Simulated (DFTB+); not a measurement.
# C2H10Ge2S: single-point calculation

C2H10Ge2S, computed with GFN2-xTB, R-SCC, dispersion built in (DFTB+ 25.1).

The geometry comes from this level: GFN2-xTB.

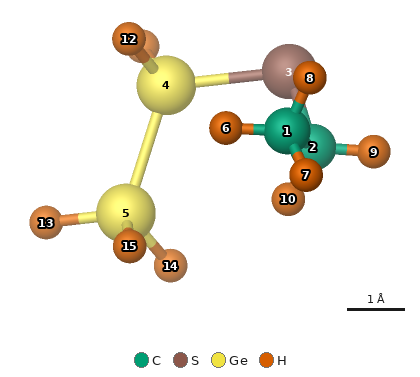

**Figure 1.** The structure as given in the input (ball-and-stick view, seen at a tilt; atoms are numbered from 1 in the order of the input). Sticks mark near contacts. Bond lengths as drawn: C–C 1.51 Å, C–H 1.09 Å, C–S 1.83 Å, Ge–Ge 2.40 Å, Ge–H 1.50 to 1.53 Å and Ge–S 2.21 Å.

Results in brief

```tsv
quantity	value
outcome	converged
Mermin free energy	−16.504572 hartree
basis functions	45
HOMO	−10.04 eV
LUMO	−5.76 eV
dipole moment	2.25 D
hardware	1 thread of Intel Xeon (Sapphire Rapids), 32 GiB of memory available, shared host
peak memory	0.073 GiB
```

Remarks

Settings chosen away from the usual ones: electronic_temperature.

Input (dftb_in.hsd)
```
Geometry = GenFormat {
  <<< "start.gen"
}

Hamiltonian = xTB {
  Method = "GFN2-xTB"
  Filling = Fermi {
    Temperature [K] = 1000
  }
}

Options {
  WriteResultsTag = Yes
}

ParserOptions {
  ParserVersion = 14
}
```

File start.gen
```
15 C
C S Ge H
   1  1      1.732980      0.152580      1.076540
   2  1      0.932400     -1.108540      0.829070
   3  2      0.901340     -1.582240     -0.942590
   4  3     -0.383370      0.028690     -1.746200
   5  3     -2.133670      0.705750     -0.251770
   6  4      1.263640      1.009210      0.588210
   7  4      1.792890      0.351660      2.145250
   8  4      2.741050      0.041180      0.683220
   9  4      1.382570     -1.962250      1.334050
  10  4     -0.100470     -0.999330      1.170970
  11  4     -0.900680     -0.495200     -3.067270
  12  4      0.472750      1.224740     -2.152460
  13  4     -3.188160      1.506330     -0.947660
  14  4     -2.854980     -0.439850      0.396140
  15  4     -1.658310      1.567280      0.884510
```

Command:
```bash
dftb+ > dftb.out
```

Log
```
|  DFTB+ development version (commit: a23bfb2)

Reading input file 'dftb_in.hsd'
Parser version: 14

--------------------------------------------------------------------------------

Processed input in HSD format written to 'dftb_pin.hsd'

Starting initialization...
--------------------------------------------------------------------------------
OpenMP threads:              1
Chosen random seed:          481416744
Current stacksize:           unlimited
Mode:                        Static calculation
Self consistent charges:     Yes
SCC-tolerance:                 0.100000E-04
Max. scc iterations:                    100
Shell resolved Hubbard:      Yes
Spin polarisation:           No
Nr. of up electrons:            16.000000
Nr. of down electrons:          16.000000
Periodic boundaries:         No
Electronic solver:           Relatively robust
Mixer:                       Broyden mixer
Mixing parameter:                  0.200000
Nr. of chrg. vec. in memory:            100
Max. SCC-cycles:                        100
tblite library version:      0.3.0
-> parametrization:          GFN2-xTB
-> repulsion:                Yes
-> dispersion:               Yes
-> halogen bonding:          No
-> electrostatics:           Yes
   -> isotropic:             Yes
   -> anisotropic:           Yes
   -> third-order:           Yes
Electronic temperature:              0.316682E-02 H      0.861734E-01 eV
Initial charges:             Set automatically (system chrg:   0.000E+00)
Included shells:             C:  s, p
                             S:  s, p, d
                            Ge:  s, p, d
                             H:  s
Extra options:
                             Mulliken analysis

--------------------------------------------------------------------------------

***  Geometry step: 0

 iSCC Total electronic   Diff electronic      SCC error
    1   -0.16635293E+02    0.00000000E+00    0.13435854E+01
    2   -0.16645075E+02   -0.16635293E+02    0.84389939E+00
    3   -0.16639669E+02   -0.97821648E-02    0.34937673E+00
    4   -0.16638542E+02    0.54059579E-02    0.16417431E+00
    5   -0.16635341E+02    0.11276829E-02    0.69161008E-01
    6   -0.16635682E+02    0.32011294E-02    0.25725215E-01
    7   -0.16635992E+02   -0.34188187E-03    0.14192616E-01
    8   -0.16636121E+02   -0.30974923E-03    0.75771850E-02
    9   -0.16636252E+02   -0.12863058E-03    0.30459001E-02
   10   -0.16636259E+02   -0.13161729E-03    0.33661389E-02
   11   -0.16636247E+02   -0.65135789E-05    0.10334323E-02
   12   -0.16636246E+02    0.11513266E-04    0.57022092E-03
   13   -0.16636241E+02    0.10115807E-05    0.10768004E-03
   14   -0.16636241E+02    0.52412523E-05    0.47931750E-04
   15   -0.16636241E+02    0.39011505E-06    0.34095687E-04
   16   -0.16636241E+02    0.22811380E-06    0.49487789E-05

Total Energy:                      -16.5045720711 H         -449.1123 eV
Extrapolated to 0K:                -16.5045720712 H         -449.1123 eV
Total Mermin free energy:          -16.5045720712 H         -449.1123 eV
Force related energy:              -16.5045720712 H         -449.1123 eV

--------------------------------------------------------------------------------
--------------------------------------------------------------------------------
SCC                                    +       0.01 ( 86.0%)       0.03 ( 93.5%)
--------------------------------------------------------------------------------
Missing                                +       0.00 ( 14.0%)       0.00 (  6.5%)
Total                                  =       0.02 (100.0%)       0.03 (100.0%)
--------------------------------------------------------------------------------
```

File band.out
```
 KPT            1  SPIN            1  KWEIGHT    1.0000000000000000
     1    -19.1723  2.00000
     2    -17.4434  2.00000
     3    -17.1600  2.00000
     4    -16.7007  2.00000
     5    -15.8775  2.00000
     6    -14.3080  2.00000
     7    -13.9311  2.00000
     8    -13.3580  2.00000
     9    -12.6984  2.00000
    10    -12.3838  2.00000
    11    -12.3324  2.00000
    12    -12.2724  2.00000
    13    -12.0642  2.00000
    14    -11.6031  2.00000
    15    -11.1092  2.00000
    16    -10.0401  2.00000
    17     -5.7566  0.00000
    18     -4.9304  0.00000
    19     -4.6936  0.00000
    20     -3.9629  0.00000
    21     -2.7123  0.00000
    22     -2.3628  0.00000
    23     -2.1773  0.00000
    24     -1.0296  0.00000
    25     -0.3004  0.00000
    26      0.1140  0.00000
    27      0.4661  0.00000
    28      1.4662  0.00000
    29      2.8326  0.00000
    30      3.3297  0.00000
    31      3.9200  0.00000
    32      4.1862  0.00000
    33      4.6436  0.00000
    34      5.2804  0.00000
    35      6.3853  0.00000
    36      6.8475  0.00000
    37      7.2860  0.00000
    38      8.4789  0.00000
    39      9.4999  0.00000
    40     18.2047  0.00000
    41     28.8516  0.00000
    42     31.2671  0.00000
    43     36.9086  0.00000
    44     40.3760  0.00000
    45     41.7361  0.00000
```

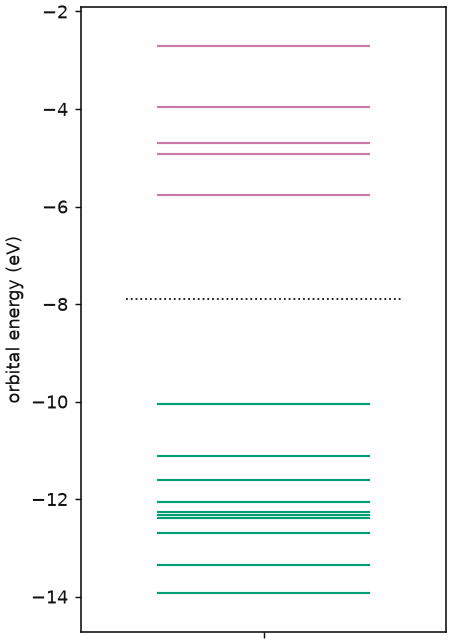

**Figure 2.** Orbital energies near the frontier; the dotted line parts filled from empty levels, and levels within 0.02 eV of each other stand side by side. Highest filled −10.04 eV, lowest empty −5.76 eV, 4.28 eV apart.

The DFTB+ run behind this (15 atoms in its input) took 0.06 s (wall time) on one thread of Intel Xeon Platinum 8488C (Sapphire Rapids). The machine was shared with other jobs.
